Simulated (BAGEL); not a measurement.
**C4H5NS (4-methylthiazole) at B3LYP/6-31G(d) (density fitting with cc-pvqz-jkfit, spherical functions)**

Aim: the energy change on altering one bond length of C4H5NS (4-methylthiazole) at B3LYP/6-31G* (density fitting with cc-pvqz-jkfit, spherical functions), from 2 runs. 

Program for the calculation: BAGEL 1.2.2.

4 further runs of the same task are left out: 4 set aside as unsound or not needed. Runs told in other sessions of the task aren't counted.

## Step 1: The molecule

C4H5NS: 11 atoms, total charge 0, spin state singlet. As SMILES, `Cc1cscn1`. The coordinates come from a PBE0-D4/def2-TZVP relaxation.

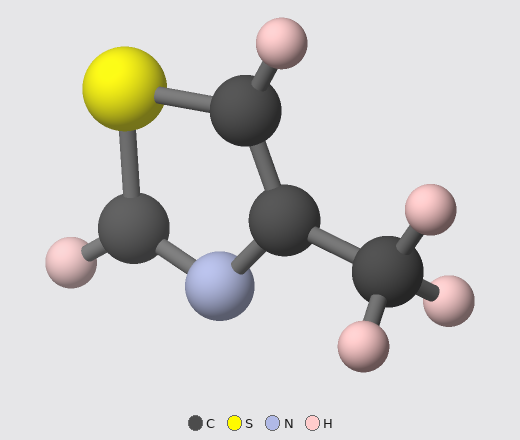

Viewed from a chosen angle; carbon dark grey, sulfur yellow, nitrogen light blue, hydrogen pink.

## Step 2: The energy at B3LYP/6-31G(d) (density fitting with cc-pvqz-jkfit, spherical functions)

Contents of input.json:

```json
{ "bagel": [

{
  "title": "molecule",
  "basis": "6-31gs.json",
  "df_basis": "cc-pvqz-jkfit",
  "angstrom": true,
  "geometry": [
    { "atom": "C", "xyz": [      -0.155530,      -0.666320,       1.518990 ] },
    { "atom": "C", "xyz": [      -0.003900,      -0.072780,       0.162910 ] },
    { "atom": "C", "xyz": [       1.169270,       0.106410,      -0.509790 ] },
    { "atom": "S", "xyz": [       0.875360,       0.820730,      -2.030410 ] },
    { "atom": "C", "xyz": [      -0.800420,       0.835050,      -1.671840 ] },
    { "atom": "N", "xyz": [      -1.117050,       0.348180,      -0.514750 ] },
    { "atom": "H", "xyz": [       0.809730,      -0.954010,       1.935740 ] },
    { "atom": "H", "xyz": [      -0.796440,      -1.550270,       1.478700 ] },
    { "atom": "H", "xyz": [      -0.630230,       0.047350,       2.196530 ] },
    { "atom": "H", "xyz": [       2.168130,      -0.142950,      -0.187360 ] },
    { "atom": "H", "xyz": [      -1.518920,       1.228610,      -2.378740 ] }
  ]
},

{ "title": "ks", "xc_func": "b3lyp" },

{ "title": "print", "file": "orbitals.molden", "orbitals": true }

]}
```

The basis set 6-31G* is read from a file made from the Basis Set Exchange's data (not shown).

Launch:

```console
$ BAGEL_NUM_THREADS=1 BAGEL input.json > input.out
```

The program printed:

```text
* using 1 threads per process

  ===============================================================
  ===============================================================

  *** Geometry ***

  { "atom" : "C", "xyz" : [     -0.293909,     -1.259162,      2.870475 ] },
  { "atom" : "C", "xyz" : [     -0.007370,     -0.137534,      0.307855 ] },
  { "atom" : "C", "xyz" : [      2.209600,      0.201086,     -0.963363 ] },
  { "atom" : "S", "xyz" : [      1.654191,      1.550955,     -3.836919 ] },
  { "atom" : "C", "xyz" : [     -1.512575,      1.578016,     -3.159320 ] },
  { "atom" : "N", "xyz" : [     -2.110919,      0.657965,     -0.972737 ] },
  { "atom" : "H", "xyz" : [      1.530168,     -1.802818,      3.658018 ] },
  { "atom" : "H", "xyz" : [     -1.505053,     -2.929586,      2.794338 ] },
  { "atom" : "H", "xyz" : [     -1.190962,      0.089479,      4.150840 ] },
  { "atom" : "H", "xyz" : [      4.097172,     -0.270136,     -0.354059 ] },
  { "atom" : "H", "xyz" : [     -2.870343,      2.321736,     -4.495167 ] },

  Number of auxiliary basis functions:      933

  Since a DF basis is specified, we compute 2- and 3-index integrals:
    o Being stored without compression. Storage requirement is 0.072 GB

  Number of basis functions:       98
  Number of electrons      :       52

    * METHOD: MOLECULE                             1.23

  *** Kohn-Sham DFT ***

    * Removing 23366 points whose weight is below 1.00e-10
    * Grid points: 140600

  === Nuclear Repulsion ===
   275.4246315555

       - DIIS with orbital gradients will be used.

  === KS iteration (b3lyp / 6-31gs.json) ===
      0       -558.19901368          0.15643705           0.83
      1       -498.88825697          0.14953174           0.79
      2       -516.90268598          0.16431937           0.78
      3       -587.72625537          0.10706922           0.76
      4       -597.07070788          0.09383638           0.76
      5       -606.88942757          0.04257951           0.78
      6       -608.17275126          0.01446111           0.78
      7       -608.14312973          0.01647721           0.79
      8       -608.33627379          0.00589142           0.79
      9       -608.31922364          0.00768868           0.79
     10       -608.35787744          0.00167613           0.80
     11       -608.35950932          0.00080562           0.79
     12       -608.35994392          0.00018335           0.79
     13       -608.35996570          0.00007069           0.78
     14       -608.35996835          0.00003666           0.78
     15       -608.35996941          0.00000748           0.77
     16       -608.35996944          0.00000275           0.78
     17       -608.35996944          0.00000238           0.77
     18       -608.35996944          0.00000063           0.78
     19       -608.35996944          0.00000022           0.79
     20       -608.35996944          0.00000018           0.77
     21       -608.35996944          0.00000006           0.78
     22       -608.35996944          0.00000001           0.76
     23       -608.35996944          0.00000001           0.77
    * SCF iteration converged.

    * Permanent dipole moment:
           (   -0.463203,     0.052051,    -0.008500) a.u.

    * METHOD: KS                                  19.76

    * METHOD: PRINT                                0.02

  ===============================================================
```

Run time: 21 s. Hardware: 1 thread of Arm Neoverse V1, shared host; peak memory 0.67 GiB.

## Step 3: The distorted shape

Contents of input.json:

```json
{ "bagel" : [

{
  "title" : "molecule",
  "basis" : "6-31gs.json",
  "df_basis" : "cc-pvqz-jkfit",
  "angstrom" : true,
  "geometry" : [
    { "atom" : "C", "xyz" : [    0.224213,   -1.237230,    0.976982 ] },
    { "atom" : "C", "xyz" : [    0.375843,   -0.643690,   -0.379098 ] },
    { "atom" : "C", "xyz" : [    1.549013,   -0.464500,   -1.051798 ] },
    { "atom" : "S", "xyz" : [    1.255103,    0.249820,   -2.572418 ] },
    { "atom" : "C", "xyz" : [   -0.420677,    0.264140,   -2.213848 ] },
    { "atom" : "N", "xyz" : [   -0.737307,   -0.222730,   -1.056758 ] },
    { "atom" : "H", "xyz" : [    1.189473,   -1.524920,    1.393732 ] },
    { "atom" : "H", "xyz" : [   -0.416697,   -2.121180,    0.936692 ] },
    { "atom" : "H", "xyz" : [   -0.630230,    0.047350,    2.196530 ] },
    { "atom" : "H", "xyz" : [    2.547873,   -0.713860,   -0.729368 ] },
    { "atom" : "H", "xyz" : [   -1.139177,    0.657700,   -2.920748 ] }
  ]
},
{ "title" : "ks", "xc_func" : "b3lyp", "charge" : 0 },
{ "title" : "print", "file" : "orbitals.molden", "orbitals" : true }

]}
```

The basis set 6-31G* is read from a file made from the Basis Set Exchange's data (not shown).

Launch:

```console
$ BAGEL_NUM_THREADS=1 BAGEL input.json > input.out
```

The program printed:

```text
* using 1 threads per process

  ===============================================================
  ===============================================================

  *** Geometry ***

  { "atom" : "C", "xyz" : [      0.423701,     -2.338026,      1.846228 ] },
  { "atom" : "C", "xyz" : [      0.710240,     -1.216398,     -0.716391 ] },
  { "atom" : "C", "xyz" : [      2.927210,     -0.877778,     -1.987610 ] },
  { "atom" : "S", "xyz" : [      2.371801,      0.472091,     -4.861166 ] },
  { "atom" : "C", "xyz" : [     -0.794964,      0.499152,     -4.183566 ] },
  { "atom" : "N", "xyz" : [     -1.393308,     -0.420899,     -1.996983 ] },
  { "atom" : "H", "xyz" : [      2.247778,     -2.881681,      2.633772 ] },
  { "atom" : "H", "xyz" : [     -0.787443,     -4.008449,      1.770091 ] },
  { "atom" : "H", "xyz" : [     -1.190962,      0.089479,      4.150840 ] },
  { "atom" : "H", "xyz" : [      4.814782,     -1.349000,     -1.378306 ] },
  { "atom" : "H", "xyz" : [     -2.152733,      1.242873,     -5.519414 ] },

  Number of auxiliary basis functions:      933

  Since a DF basis is specified, we compute 2- and 3-index integrals:
    o Being stored without compression. Storage requirement is 0.072 GB

  Number of basis functions:       98
  Number of electrons      :       52

    * METHOD: MOLECULE                             1.22

  *** Kohn-Sham DFT ***

    * Removing 22507 points whose weight is below 1.00e-10
    * Grid points: 141459

  === Nuclear Repulsion ===
   272.8764300854

       - DIIS with orbital gradients will be used.

  === KS iteration (b3lyp / 6-31gs.json) ===
      0       -558.75086838          0.15649649           0.84
      1       -499.18035701          0.15768627           0.80
      2       -515.57918567          0.16393762           0.81
      3       -585.18741171          0.12263538           0.80
      4       -599.77610249          0.08492596           0.81
      5       -593.05088909          0.10480919           0.81
      6       -606.44067315          0.03928623           0.81
      7       -605.91471767          0.04748180           0.81
      8       -608.03526216          0.01515802           0.80
      9       -607.97546977          0.01781634           0.81
[... 15 lines of this table left out ...]
     25       -608.23860792          0.00000004           0.83
     26       -608.23860792          0.00000001           0.82
     27       -608.23860792          0.00000001           0.83
     28       -608.23860792          0.00000001           0.82
    * SCF iteration converged.

    * Permanent dipole moment:
           (   -0.675852,     0.214566,     0.484307) a.u.

    * METHOD: KS                                  24.42

    * METHOD: PRINT                                0.02

  ===============================================================
```

Run time: 26 s. Hardware: 1 thread of Arm Neoverse V1, shared host; peak memory 0.68 GiB.

## Step 4: Summary of results

Level: B3LYP/6-31G* (density fitting with cc-pvqz-jkfit, spherical functions).

| quantity | value |
| --- | --- |
| first shape: total energy | -608.35997 Eh |
| first shape: dipole moment | 1.18 D |
| first shape: HOMO energy | -6.54 eV |
| first shape: LUMO energy | -0.48 eV |
| first shape: HOMO–LUMO gap | 6.06 eV |
| distorted shape: total energy | -608.23861 Eh |
| distorted shape: dipole moment | 2.18 D |
| distorted shape: HOMO energy | -6.50 eV |
| distorted shape: LUMO energy | -1.81 eV |
| distorted shape: HOMO–LUMO gap | 4.70 eV |
| energy change with the C1–H9 bond stretched from 1.093 to 1.967 Å | 3.302 eV |

**Reading.** With the C1–H9 bond stretched from 1.093 to 1.967 Å the energy rises by 3.30 eV (76 kcal/mol). The first shape isn't relaxed at this level, so the change isn't measured from a minimum. A restricted reference can't describe the breaking bond well at this length.
